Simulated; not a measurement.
**Molecular dynamics of CH6OSn (part 1 of 3)**

CH6OSn, computed with RKS PBE-D4/def2-SVP.

It belongs to a series of runs on one base structure; here: dynamics from the highest image of the converged band. Figures and captions count atoms from 1; the log counts them from 0 in places.

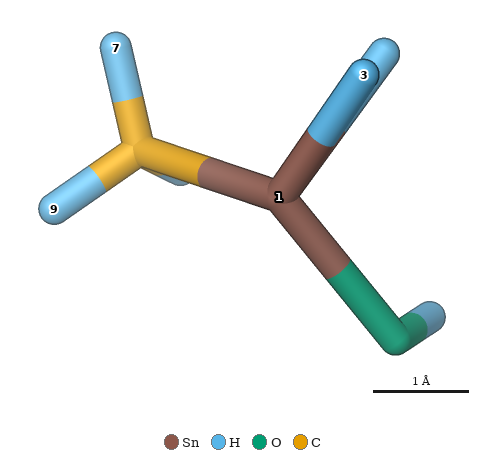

The structure as given in the input (stick view, seen at a tilt; atoms are numbered from 1 in the order of the input). Sticks mark near contacts.

Input
```yaml
crystal:
  periodic: [false, false, false]
  atoms:
    - { symbol: Sn, position_ang: [0.412862, -0.085414, -0.551882] }
    - { symbol: H, position_ang: [0.038991, -0.007116, 1.391014] }
    - { symbol: H, position_ang: [1.406637, 0.166426, 0.861288] }
    - { symbol: O, position_ang: [-0.602455, 1.595113, -1.076846] }
    - { symbol: H, position_ang: [-1.42521, 1.63231, -0.55141] }
    - { symbol: C, position_ang: [-0.886834, -1.853149, -0.654075] }
    - { symbol: H, position_ang: [-0.538781, -2.579577, 0.10292] }
    - { symbol: H, position_ang: [-1.928977, -1.550034, -0.449356] }
    - { symbol: H, position_ang: [-0.796331, -2.27586, -1.670453] }
basis:
  gaussian: { orbitals: def2-SVP }
hamiltonian:
  xc: pbe
  dispersion: d4
md:
  timestep: 0.5
  n_steps: 200
  ensemble: nve
  temperature: 300.0
  initial_velocities: maxwell_boltzmann
  seed: 8767
```

Machine: 2 threads of Arm Neoverse V2, 24 GiB of memory available, shared host.

Run as:
```bash
dft run input.yaml --threads 2 --pin off --max-ram 3072MiB --backend cpu --events-out ev --progress --plain --runs-dir out
```

Log
```
Engine: dft, aarch64-unknown-linux-gnu
Functional definition: PBE
  parameter kappa = 0.804
  parameter beta = 0.06672455060314922
  exchange = pbe_x(kappa = kappa, mu = beta*pi^2/3)
  correlation = pbe_c(beta = beta)
940 factors; their error is unknown
mean field evaluation 1: about -8991.7578 eV, gradient 7.6e1 eV
mean field evaluation 2: about -8876.5751 eV, gradient 1.9e2 eV
mean field evaluation 4: about -9003.5571 eV, gradient 1.6e1 eV
mean field evaluation 8: about -9004.4117 eV, gradient 3.2e-1 eV
mean field evaluation 16: about -9004.3897 eV, gradient 2.9e-5 eV
mean field -9004.38973376 eV, -330.9052193212 hartree, gradient 2.9e-5 eV, S^2 0.000000; 0 other end points of the search recorded, 0 dependent functions left out
the calculation of the forces begins
reference -9004.38977154 eV, -330.9052207094 hartree; 21, 21 occupied and 63, 63 virtual orbitals, 940 factors
md step     0: t =     0.00 fs  T =   300.0 K  F+E_penalty+E_count = -9004.53458149 eV  E_kin = 0.271446 eV  conserved = -9004.26313549 eV  (27 SCF iters)
these checks for a lower state are left out or cut short: starts, cluster_reference, orbital_swaps, neighbouring_geometries, increment
940 factors; their error is unknown
mean field -9004.38399322 eV, -330.9050083602 hartree, gradient 9.8e-6 eV, S^2 0.000000; 0 other end points of the search recorded, 0 dependent functions left out
the calculation of the forces begins
reference -9004.38403097 eV, -330.9050097475 hartree; 21, 21 occupied and 63, 63 virtual orbitals, 940 factors
md step     1: t =     0.50 fs  T =   294.1 K  F+E_penalty+E_count = -9004.52913438 eV  E_kin = 0.266128 eV  conserved = -9004.26300610 eV  (31 SCF iters, 3 dispersion substeps)
[... from here on the SCF iterations and repeated set-up lines of each step are left out, up to the last step ...]
md step     2: t =     1.00 fs  T =   277.8 K  F+E_penalty+E_count = -9004.51415835 eV  E_kin = 0.251393 eV  conserved = -9004.26276523 eV  (29 SCF iters, 3 dispersion substeps)
md step     3: t =     1.50 fs  T =   255.1 K  F+E_penalty+E_count = -9004.49331720 eV  E_kin = 0.230827 eV  conserved = -9004.26249026 eV  (31 SCF iters, 3 dispersion substeps)
md step     4: t =     2.00 fs  T =   230.6 K  F+E_penalty+E_count = -9004.47090290 eV  E_kin = 0.208658 eV  conserved = -9004.26224442 eV  (31 SCF iters, 3 dispersion substeps)
md step     5: t =     2.50 fs  T =   208.6 K  F+E_penalty+E_count = -9004.45080696 eV  E_kin = 0.188736 eV  conserved = -9004.26207080 eV  (31 SCF iters, 3 dispersion substeps)
md step     6: t =     3.00 fs  T =   192.1 K  F+E_penalty+E_count = -9004.43580065 eV  E_kin = 0.173807 eV  conserved = -9004.26199333 eV  (31 SCF iters, 3 dispersion substeps)
md step     7: t =     3.50 fs  T =   182.5 K  F+E_penalty+E_count = -9004.42712589 eV  E_kin = 0.165106 eV  conserved = -9004.26201991 eV  (32 SCF iters, 3 dispersion substeps)
md step     8: t =     4.00 fs  T =   179.3 K  F+E_penalty+E_count = -9004.42436175 eV  E_kin = 0.162218 eV  conserved = -9004.26214362 eV  (30 SCF iters, 3 dispersion substeps)
md step     9: t =     4.50 fs  T =   180.4 K  F+E_penalty+E_count = -9004.42554928 eV  E_kin = 0.163209 eV  conserved = -9004.26234067 eV  (31 SCF iters, 3 dispersion substeps)
md step    10: t =     5.00 fs  T =   182.4 K  F+E_penalty+E_count = -9004.42759616 eV  E_kin = 0.165028 eV  conserved = -9004.26256794 eV  (31 SCF iters, 3 dispersion substeps)
md step    11: t =     5.50 fs  T =   181.5 K  F+E_penalty+E_count = -9004.42699568 eV  E_kin = 0.164234 eV  conserved = -9004.26276167 eV  (31 SCF iters, 3 dispersion substeps)
md step    12: t =     6.00 fs  T =   174.6 K  F+E_penalty+E_count = -9004.42084932 eV  E_kin = 0.158002 eV  conserved = -9004.26284709 eV  (31 SCF iters, 3 dispersion substeps)
md step    13: t =     6.50 fs  T =   160.5 K  F+E_penalty+E_count = -9004.40801791 eV  E_kin = 0.145253 eV  conserved = -9004.26276512 eV  (31 SCF iters, 3 dispersion substeps)
md step    14: t =     7.00 fs  T =   140.9 K  F+E_penalty+E_count = -9004.38997638 eV  E_kin = 0.127463 eV  conserved = -9004.26251310 eV  (31 SCF iters, 3 dispersion substeps)
md step    15: t =     7.50 fs  T =   120.0 K  F+E_penalty+E_count = -9004.37077315 eV  E_kin = 0.108599 eV  conserved = -9004.26217413 eV  (31 SCF iters, 3 dispersion substeps)
md step    16: t =     8.00 fs  T =   103.7 K  F+E_penalty+E_count = -9004.35570102 eV  E_kin = 0.093803 eV  conserved = -9004.26189832 eV  (31 SCF iters, 3 dispersion substeps)
md step    17: t =     8.50 fs  T =    96.4 K  F+E_penalty+E_count = -9004.34900998 eV  E_kin = 0.087186 eV  conserved = -9004.26182433 eV  (29 SCF iters, 3 dispersion substeps)
md step    18: t =     9.00 fs  T =    99.3 K  F+E_penalty+E_count = -9004.35183608 eV  E_kin = 0.089846 eV  conserved = -9004.26198962 eV  (31 SCF iters, 3 dispersion substeps)
md step    19: t =     9.50 fs  T =   109.8 K  F+E_penalty+E_count = -9004.36164197 eV  E_kin = 0.099335 eV  conserved = -9004.26230652 eV  (31 SCF iters, 3 dispersion substeps)
md step    20: t =    10.00 fs  T =   122.6 K  F+E_penalty+E_count = -9004.37351385 eV  E_kin = 0.110889 eV  conserved = -9004.26262499 eV  (31 SCF iters, 3 dispersion substeps)
md step    21: t =    10.50 fs  T =   132.2 K  F+E_penalty+E_count = -9004.38241707 eV  E_kin = 0.119594 eV  conserved = -9004.26282311 eV  (31 SCF iters, 3 dispersion substeps)
md step    22: t =    11.00 fs  T =   135.1 K  F+E_penalty+E_count = -9004.38508743 eV  E_kin = 0.122232 eV  conserved = -9004.26285568 eV  (31 SCF iters, 3 dispersion substeps)
md step    23: t =    11.50 fs  T =   130.5 K  F+E_penalty+E_count = -9004.38080003 eV  E_kin = 0.118054 eV  conserved = -9004.26274632 eV  (31 SCF iters, 3 dispersion substeps)
md step    24: t =    12.00 fs  T =   119.9 K  F+E_penalty+E_count = -9004.37107976 eV  E_kin = 0.108527 eV  conserved = -9004.26255266 eV  (31 SCF iters, 3 dispersion substeps)
md step    25: t =    12.50 fs  T =   106.7 K  F+E_penalty+E_count = -9004.35884738 eV  E_kin = 0.096512 eV  conserved = -9004.26233529 eV  (31 SCF iters, 3 dispersion substeps)
md step    26: t =    13.00 fs  T =    94.3 K  F+E_penalty+E_count = -9004.34747086 eV  E_kin = 0.085328 eV  conserved = -9004.26214325 eV  (31 SCF iters, 3 dispersion substeps)
md step    27: t =    13.50 fs  T =    86.2 K  F+E_penalty+E_count = -9004.33996906 eV  E_kin = 0.077958 eV  conserved = -9004.26201127 eV  (31 SCF iters, 3 dispersion substeps)
md step    28: t =    14.00 fs  T =    84.5 K  F+E_penalty+E_count = -9004.33843125 eV  E_kin = 0.076469 eV  conserved = -9004.26196228 eV  (31 SCF iters, 3 dispersion substeps)
md step    29: t =    14.50 fs  T =    90.2 K  F+E_penalty+E_count = -9004.34363419 eV  E_kin = 0.081626 eV  conserved = -9004.26200836 eV  (31 SCF iters, 3 dispersion substeps)
md step    30: t =    15.00 fs  T =   102.5 K  F+E_penalty+E_count = -9004.35484795 eV  E_kin = 0.092699 eV  conserved = -9004.26214878 eV  (31 SCF iters, 3 dispersion substeps)
md step    31: t =    15.50 fs  T =   118.8 K  F+E_penalty+E_count = -9004.36986587 eV  E_kin = 0.107501 eV  conserved = -9004.26236444 eV  (31 SCF iters, 3 dispersion substeps)
md step    32: t =    16.00 fs  T =   135.6 K  F+E_penalty+E_count = -9004.38533948 eV  E_kin = 0.122728 eV  conserved = -9004.26261177 eV  (31 SCF iters, 3 dispersion substeps)
md step    33: t =    16.50 fs  T =   148.8 K  F+E_penalty+E_count = -9004.39749926 eV  E_kin = 0.134678 eV  conserved = -9004.26282160 eV  (31 SCF iters, 3 dispersion substeps)
md step    34: t =    17.00 fs  T =   155.1 K  F+E_penalty+E_count = -9004.40325259 eV  E_kin = 0.140341 eV  conserved = -9004.26291193 eV  (31 SCF iters, 3 dispersion substeps)
md step    35: t =    17.50 fs  T =   153.2 K  F+E_penalty+E_count = -9004.40143388 eV  E_kin = 0.138613 eV  conserved = -9004.26282101 eV  (31 SCF iters, 3 dispersion substeps)
md step    36: t =    18.00 fs  T =   144.9 K  F+E_penalty+E_count = -9004.39368859 eV  E_kin = 0.131135 eV  conserved = -9004.26255317 eV  (29 SCF iters, 3 dispersion substeps)
md step    37: t =    18.50 fs  T =   135.0 K  F+E_penalty+E_count = -9004.38431831 eV  E_kin = 0.122112 eV  conserved = -9004.26220654 eV  (31 SCF iters, 3 dispersion substeps)
md step    38: t =    19.00 fs  T =   129.1 K  F+E_penalty+E_count = -9004.37872714 eV  E_kin = 0.116785 eV  conserved = -9004.26194236 eV  (30 SCF iters, 3 dispersion substeps)
md step    39: t =    19.50 fs  T =   131.6 K  F+E_penalty+E_count = -9004.38097455 eV  E_kin = 0.119080 eV  conserved = -9004.26189420 eV  (30 SCF iters, 3 dispersion substeps)
md step    40: t =    20.00 fs  T =   143.3 K  F+E_penalty+E_count = -9004.39178463 eV  E_kin = 0.129705 eV  conserved = -9004.26207984 eV  (30 SCF iters, 3 dispersion substeps)
md step    41: t =    20.50 fs  T =   161.2 K  F+E_penalty+E_count = -9004.40828208 eV  E_kin = 0.145888 eV  conserved = -9004.26239400 eV  (31 SCF iters, 3 dispersion substeps)
md step    42: t =    21.00 fs  T =   180.0 K  F+E_penalty+E_count = -9004.42555903 eV  E_kin = 0.162873 eV  conserved = -9004.26268596 eV  (30 SCF iters, 3 dispersion substeps)
md step    43: t =    21.50 fs  T =   194.6 K  F+E_penalty+E_count = -9004.43896115 eV  E_kin = 0.176113 eV  conserved = -9004.26284783 eV  (30 SCF iters, 3 dispersion substeps)
md step    44: t =    22.00 fs  T =   202.2 K  F+E_penalty+E_count = -9004.44578644 eV  E_kin = 0.182936 eV  conserved = -9004.26285050 eV  (30 SCF iters, 3 dispersion substeps)
md step    45: t =    22.50 fs  T =   202.3 K  F+E_penalty+E_count = -9004.44581380 eV  E_kin = 0.183088 eV  conserved = -9004.26272628 eV  (30 SCF iters, 3 dispersion substeps)
md step    46: t =    23.00 fs  T =   197.1 K  F+E_penalty+E_count = -9004.44086770 eV  E_kin = 0.178334 eV  conserved = -9004.26253328 eV  (30 SCF iters, 3 dispersion substeps)
md step    47: t =    23.50 fs  T =   189.7 K  F+E_penalty+E_count = -9004.43393486 eV  E_kin = 0.171606 eV  conserved = -9004.26232891 eV  (30 SCF iters, 3 dispersion substeps)
md step    48: t =    24.00 fs  T =   183.6 K  F+E_penalty+E_count = -9004.42824826 eV  E_kin = 0.166090 eV  conserved = -9004.26215860 eV  (30 SCF iters, 3 dispersion substeps)
md step    49: t =    24.50 fs  T =   181.8 K  F+E_penalty+E_count = -9004.42653700 eV  E_kin = 0.164483 eV  conserved = -9004.26205440 eV  (30 SCF iters, 3 dispersion substeps)
md step    50: t =    25.00 fs  T =   186.2 K  F+E_penalty+E_count = -9004.43049026 eV  E_kin = 0.168455 eV  conserved = -9004.26203554 eV  (30 SCF iters, 3 dispersion substeps)
md step    51: t =    25.50 fs  T =   197.1 K  F+E_penalty+E_count = -9004.44043453 eV  E_kin = 0.178326 eV  conserved = -9004.26210863 eV  (30 SCF iters, 3 dispersion substeps)
md step    52: t =    26.00 fs  T =   213.3 K  F+E_penalty+E_count = -9004.45523200 eV  E_kin = 0.192967 eV  conserved = -9004.26226491 eV  (29 SCF iters, 3 dispersion substeps)
md step    53: t =    26.50 fs  T =   232.1 K  F+E_penalty+E_count = -9004.47244017 eV  E_kin = 0.209964 eV  conserved = -9004.26247598 eV  (29 SCF iters, 3 dispersion substeps)
md step    54: t =    27.00 fs  T =   249.9 K  F+E_penalty+E_count = -9004.48879016 eV  E_kin = 0.226099 eV  conserved = -9004.26269134 eV  (29 SCF iters, 3 dispersion substeps)
md step    55: t =    27.50 fs  T =   263.2 K  F+E_penalty+E_count = -9004.50100762 eV  E_kin = 0.238165 eV  conserved = -9004.26284276 eV  (30 SCF iters, 3 dispersion substeps)
md step    56: t =    28.00 fs  T =   269.7 K  F+E_penalty+E_count = -9004.50688356 eV  E_kin = 0.244021 eV  conserved = -9004.26286255 eV  (29 SCF iters, 3 dispersion substeps)
md step    57: t =    28.50 fs  T =   269.2 K  F+E_penalty+E_count = -9004.50629577 eV  E_kin = 0.243579 eV  conserved = -9004.26271659 eV  (30 SCF iters, 3 dispersion substeps)
md step    58: t =    29.00 fs  T =   264.4 K  F+E_penalty+E_count = -9004.50167755 eV  E_kin = 0.239239 eV  conserved = -9004.26243808 eV  (30 SCF iters, 3 dispersion substeps)
md step    59: t =    29.50 fs  T =   260.1 K  F+E_penalty+E_count = -9004.49745229 eV  E_kin = 0.235320 eV  conserved = -9004.26213237 eV  (30 SCF iters, 3 dispersion substeps)
md step    60: t =    30.00 fs  T =   261.4 K  F+E_penalty+E_count = -9004.49840664 eV  E_kin = 0.236476 eV  conserved = -9004.26193015 eV  (30 SCF iters, 3 dispersion substeps)
md step    61: t =    30.50 fs  T =   271.7 K  F+E_penalty+E_count = -9004.50772008 eV  E_kin = 0.245810 eV  conserved = -9004.26190965 eV  (30 SCF iters, 3 dispersion substeps)
md step    62: t =    31.00 fs  T =   291.5 K  F+E_penalty+E_count = -9004.52578664 eV  E_kin = 0.263738 eV  conserved = -9004.26204885 eV  (30 SCF iters, 3 dispersion substeps)
md step    63: t =    31.50 fs  T =   318.6 K  F+E_penalty+E_count = -9004.55051582 eV  E_kin = 0.288264 eV  conserved = -9004.26225192 eV  (30 SCF iters, 3 dispersion substeps)
md step    64: t =    32.00 fs  T =   349.6 K  F+E_penalty+E_count = -9004.57876496 eV  E_kin = 0.316349 eV  conserved = -9004.26241568 eV  (30 SCF iters, 3 dispersion substeps)
md step    65: t =    32.50 fs  T =   381.8 K  F+E_penalty+E_count = -9004.60790949 eV  E_kin = 0.345424 eV  conserved = -9004.26248533 eV  (30 SCF iters, 3 dispersion substeps)
md step    66: t =    33.00 fs  T =   413.6 K  F+E_penalty+E_count = -9004.63673543 eV  E_kin = 0.374275 eV  conserved = -9004.26246082 eV  (30 SCF iters, 3 dispersion substeps)
md step    67: t =    33.50 fs  T =   445.5 K  F+E_penalty+E_count = -9004.66550794 eV  E_kin = 0.403135 eV  conserved = -9004.26237327 eV  (30 SCF iters, 3 dispersion substeps)
md step    68: t =    34.00 fs  T =   478.9 K  F+E_penalty+E_count = -9004.69553492 eV  E_kin = 0.433275 eV  conserved = -9004.26225949 eV  (29 SCF iters, 3 dispersion substeps)
md step    69: t =    34.50 fs  T =   515.5 K  F+E_penalty+E_count = -9004.72860372 eV  E_kin = 0.466454 eV  conserved = -9004.26214939 eV  (29 SCF iters, 3 dispersion substeps)
md step    70: t =    35.00 fs  T =   557.5 K  F+E_penalty+E_count = -9004.76649420 eV  E_kin = 0.504429 eV  conserved = -9004.26206558 eV  (29 SCF iters, 3 dispersion substeps)
md step    71: t =    35.50 fs  T =   606.3 K  F+E_penalty+E_count = -9004.81059726 eV  E_kin = 0.548570 eV  conserved = -9004.26202678 eV  (29 SCF iters, 3 dispersion substeps)
md step    72: t =    36.00 fs  T =   662.6 K  F+E_penalty+E_count = -9004.86160334 eV  E_kin = 0.599554 eV  conserved = -9004.26204885 eV  (29 SCF iters, 3 dispersion substeps)
md step    73: t =    36.50 fs  T =   726.2 K  F+E_penalty+E_count = -9004.91924900 eV  E_kin = 0.657107 eV  conserved = -9004.26214207 eV  (29 SCF iters, 3 dispersion substeps)
md step    74: t =    37.00 fs  T =   795.6 K  F+E_penalty+E_count = -9004.98216556 eV  E_kin = 0.719860 eV  conserved = -9004.26230544 eV  (29 SCF iters, 3 dispersion substeps)
md step    75: t =    37.50 fs  T =   868.0 K  F+E_penalty+E_count = -9005.04791963 eV  E_kin = 0.785400 eV  conserved = -9004.26251932 eV  (30 SCF iters, 3 dispersion substeps)
md step    76: t =    38.00 fs  T =   940.1 K  F+E_penalty+E_count = -9005.11334796 eV  E_kin = 0.850606 eV  conserved = -9004.26274170 eV  (28 SCF iters, 3 dispersion substeps)
md step    77: t =    38.50 fs  T =  1008.3 K  F+E_penalty+E_count = -9005.17522729 eV  E_kin = 0.912313 eV  conserved = -9004.26291432 eV  (30 SCF iters, 3 dispersion substeps)
md step    78: t =    39.00 fs  T =  1070.0 K  F+E_penalty+E_count = -9005.23116500 eV  E_kin = 0.968181 eV  conserved = -9004.26298426 eV  (29 SCF iters, 3 dispersion substeps)
md step    79: t =    39.50 fs  T =  1124.5 K  F+E_penalty+E_count = -9005.28038611 eV  E_kin = 1.017453 eV  conserved = -9004.26293286 eV  (29 SCF iters, 3 dispersion substeps)
md step    80: t =    40.00 fs  T =  1172.8 K  F+E_penalty+E_count = -9005.32398531 eV  E_kin = 1.061190 eV  conserved = -9004.26279511 eV  (29 SCF iters, 3 dispersion substeps)
md step    81: t =    40.50 fs  T =  1217.6 K  F+E_penalty+E_count = -9005.36436752 eV  E_kin = 1.101718 eV  conserved = -9004.26264995 eV  (30 SCF iters, 3 dispersion substeps)
md step    82: t =    41.00 fs  T =  1261.5 K  F+E_penalty+E_count = -9005.40405093 eV  E_kin = 1.141476 eV  conserved = -9004.26257531 eV  (30 SCF iters, 3 dispersion substeps)
md step    83: t =    41.50 fs  T =  1306.2 K  F+E_penalty+E_count = -9005.44450239 eV  E_kin = 1.181904 eV  conserved = -9004.26259789 eV  (29 SCF iters, 3 dispersion substeps)
md step    84: t =    42.00 fs  T =  1351.7 K  F+E_penalty+E_count = -9005.48572289 eV  E_kin = 1.223040 eV  conserved = -9004.26268311 eV  (27 SCF iters, 3 dispersion substeps)
md step    85: t =    42.50 fs  T =  1396.9 K  F+E_penalty+E_count = -9005.52672562 eV  E_kin = 1.263952 eV  conserved = -9004.26277327 eV  (27 SCF iters, 3 dispersion substeps)
md step    86: t =    43.00 fs  T =  1440.7 K  F+E_penalty+E_count = -9005.56637286 eV  E_kin = 1.303539 eV  conserved = -9004.26283382 eV  (27 SCF iters, 3 dispersion substeps)
md step    87: t =    43.50 fs  T =  1482.1 K  F+E_penalty+E_count = -9005.60391232 eV  E_kin = 1.341047 eV  conserved = -9004.26286572 eV  (27 SCF iters, 3 dispersion substeps)
md step    88: t =    44.00 fs  T =  1520.9 K  F+E_penalty+E_count = -9005.63899978 eV  E_kin = 1.376112 eV  conserved = -9004.26288818 eV  (27 SCF iters, 3 dispersion substeps)
md step    89: t =    44.50 fs  T =  1556.7 K  F+E_penalty+E_count = -9005.67145022 eV  E_kin = 1.408538 eV  conserved = -9004.26291239 eV  (28 SCF iters, 3 dispersion substeps)
md step    90: t =    45.00 fs  T =  1589.4 K  F+E_penalty+E_count = -9005.70107176 eV  E_kin = 1.438137 eV  conserved = -9004.26293501 eV  (28 SCF iters, 3 dispersion substeps)
md step    91: t =    45.50 fs  T =  1618.8 K  F+E_penalty+E_count = -9005.72770983 eV  E_kin = 1.464766 eV  conserved = -9004.26294392 eV  (28 SCF iters, 3 dispersion substeps)
md step    92: t =    46.00 fs  T =  1645.0 K  F+E_penalty+E_count = -9005.75140645 eV  E_kin = 1.488473 eV  conserved = -9004.26293312 eV  (28 SCF iters, 3 dispersion substeps)
md step    93: t =    46.50 fs  T =  1668.4 K  F+E_penalty+E_count = -9005.77247739 eV  E_kin = 1.509568 eV  conserved = -9004.26290947 eV  (28 SCF iters, 3 dispersion substeps)
md step    94: t =    47.00 fs  T =  1689.3 K  F+E_penalty+E_count = -9005.79140256 eV  E_kin = 1.528512 eV  conserved = -9004.26289022 eV  (28 SCF iters, 3 dispersion substeps)
md step    95: t =    47.50 fs  T =  1708.3 K  F+E_penalty+E_count = -9005.80856591 eV  E_kin = 1.545672 eV  conserved = -9004.26289373 eV  (28 SCF iters, 3 dispersion substeps)
md step    96: t =    48.00 fs  T =  1725.3 K  F+E_penalty+E_count = -9005.82398441 eV  E_kin = 1.561056 eV  conserved = -9004.26292878 eV  (29 SCF iters, 3 dispersion substeps)
md step    97: t =    48.50 fs  T =  1739.8 K  F+E_penalty+E_count = -9005.83718654 eV  E_kin = 1.574198 eV  conserved = -9004.26298885 eV  (29 SCF iters, 3 dispersion substeps)
md step    98: t =    49.00 fs  T =  1750.9 K  F+E_penalty+E_count = -9005.84733586 eV  E_kin = 1.584286 eV  conserved = -9004.26304937 eV  (28 SCF iters, 3 dispersion substeps)
md step    99: t =    49.50 fs  T =  1757.9 K  F+E_penalty+E_count = -9005.85361744 eV  E_kin = 1.590542 eV  conserved = -9004.26307516 eV  (28 SCF iters, 3 dispersion substeps)
md step   100: t =    50.00 fs  T =  1760.3 K  F+E_penalty+E_count = -9005.85576527 eV  E_kin = 1.592727 eV  conserved = -9004.26303831 eV  (28 SCF iters, 3 dispersion substeps)
md step   101: t =    50.50 fs  T =  1759.0 K  F+E_penalty+E_count = -9005.85446989 eV  E_kin = 1.591535 eV  conserved = -9004.26293538 eV  (28 SCF iters, 3 dispersion substeps)
```

Time and hardware: the PBE-D4/def2-SVP dynamics run behind this (9 atoms in its input) took 3.3 min of wall time on 2 threads of Arm Neoverse V2. The machine was shared, so the time is rough. The program was a development build.
